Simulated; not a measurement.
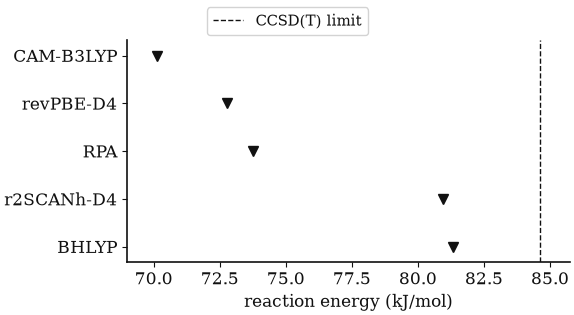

Electronic reaction energy of InNH₂BrF ([NH2][In]([F])[Br]) + HF (F) → InNH₂F₂ ([NH2][In]([F])[F]) + HBr (Br) (SMILES in brackets) at several levels (functionals in def2-TZVPP unless a basis is named), isolated molecules at PBE0-D4 triple-zeta geometries, minima by their frequencies, no zero-point or thermal terms. The line is frozen-core CCSD(T) at the basis limit (MP2 extrapolated from triple and quadruple zeta, plus CCSD(T) less MP2 in a smaller set). RPA holds a correlation term that converges slowly with the basis, so part of the distance to the limit is basis error. No dispersion term is added to CAM-B3LYP and BHLYP. Core potentials past Kr.

Question: Which level comes closest to the line (CCSD(T) limit), and which misses most?

Answer: Closest BHLYP (81.3 kJ/mol), against 84.6 kJ/mol; farthest CAM-B3LYP (70.1 kJ/mol).

Question: Give the values.

Answer:
```
        level  kJ/mol  less CCSD(T) limit
    CAM-B3LYP    70.1               −14.5
    revPBE-D4    72.8               −11.8
          RPA    73.7               −10.9
   r2SCANh-D4    80.9                −3.7
        BHLYP    81.3                −3.3
CCSD(T) limit    84.6                 0.0
```

Note: no scalar relativity up to krypton; outer-core shells are correlated without core-valence functions, which makes the correlated values less sure; spin-orbit coupling is left out, and with In it can shift these values.
